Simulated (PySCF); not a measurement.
**C$_{3}$H$_{3}$CuO$_{3}$ (Cu(CO)(OAc)): density, localisation and related maps**

Input file:

```
{"job": {"kind": "uv", "xc": "wB97X-D", "basis": "def2-SVPD", "ip": false, "nstates": 15}, "charge": 0, "multiplicity": 1}
Cu     0.092975     0.273910     1.738777
C      0.143148     0.577581     3.509959
O      0.173295     0.776007     4.624648
O      0.298761     1.024776    -0.147131
C     -0.002306    -0.124058    -0.582791
C     -0.071855    -0.359091    -2.063033
O     -0.246969    -1.062241     0.226559
H     -0.290621    -1.409432    -2.285865
H      0.880401    -0.060528    -2.524178
H     -0.852178     0.286336    -2.492525
```

Launched as:

```sh
OMP_NUM_THREADS=1 python probes_run.py task.json out
```

Geometry: PBE0-D3(BJ)/def2-SVP.

All numbers below come from wB97X-D/def2-SVPD, SCF density, gas phase in PySCF 2.14.0.

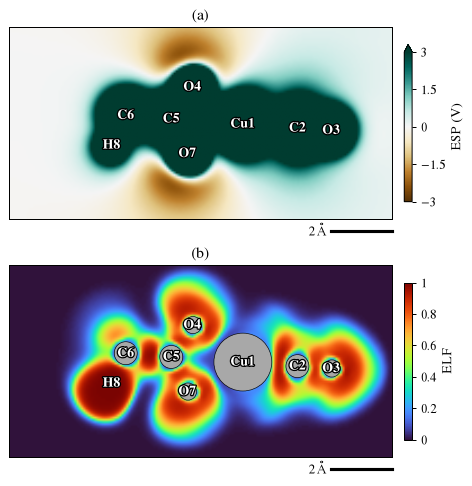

Figure 1. (a) electrostatic potential; (b) electron localisation function on the plane of atoms C2, Cu1 and O4. Grey discs cover the atomic cores in the ELF map.

What does the map show?

The plane passes through Cu, C, O and H nuclei. C–O (1.13 Å): the ELF peaks at about 0.90 between the atoms: a short, multiple covalent bond. C–C (1.50 Å): the ELF peaks at about 1 between the atoms, as expected for localised, covalent bonding. C–Cu (1.80 Å): the ELF peaks at about 0.95 in the valence shell of C, 0.6 Å from its nucleus, and is about 0.20 at the midpoint. Cu–O (2.04 Å): the ELF peaks at about 0.90 in the valence shell of O, 0.6 Å from its nucleus, and is about 0.15 at the midpoint. C–H (1.10 Å): the ELF climbs to about 1 towards the hydrogen, as it does in any bond to H; an ordinary covalent bond to hydrogen. The ELF also peaks beside O3, away from the bonds: lone-pair regions. In this plane, outside the dense part of the molecule, the potential is most negative (−2.3 V) near O4.

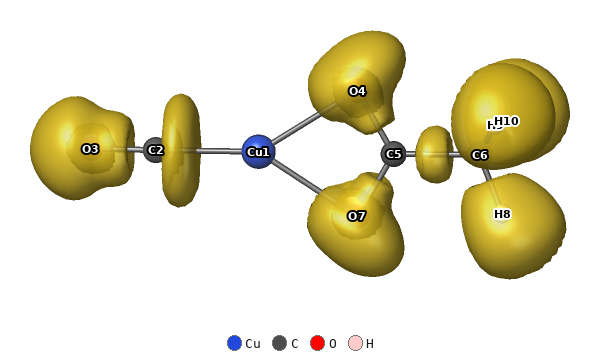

Figure 2. Isosurface of the electron localisation function at 0.75 (yellow), seen across its widest extent. Core shells and regions of very low density are left out.

Where are the electrons localised?

At this value the surface marks out one region between bonded C–C atoms (shared pairs), three regions around hydrogen nuclei, one lobe of the valence shell of C pointing towards Cu (polar bonds) and three regions on O in which the atom's valence shell and bonds are merged.

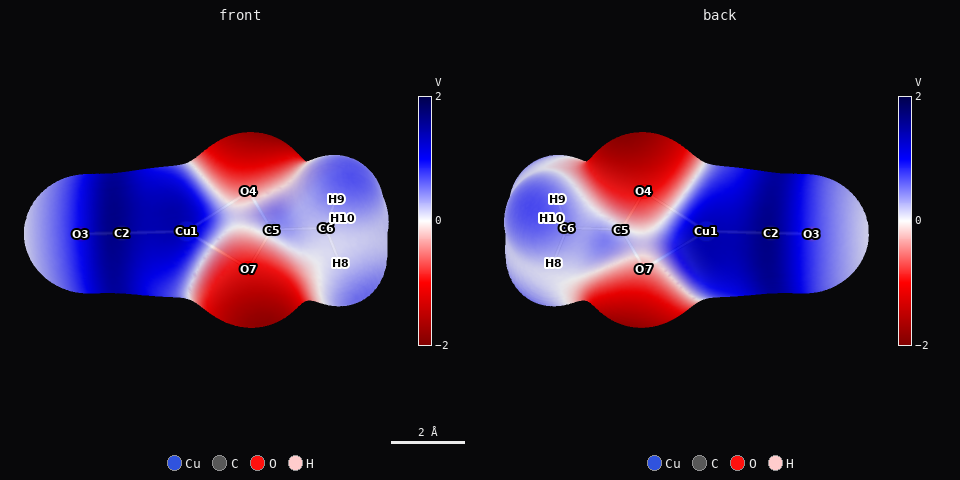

Figure 3. The electrostatic potential painted on the density surface at 0.002 e/bohr³, seen from the front and from behind; red is negative and blue positive.

Where is the surface potential most negative and most positive?

The most negative region (about −1.8 V) lies over O4 and O7, the most positive (about +1.6 V) over C2.

Run time: the TDDFT wB97X-D/def2-SVPD run behind this (10 atoms in its input) took 46 s on one thread of Arm Neoverse V1, with a peak memory of 0.89 GiB. The host was shared with other jobs.
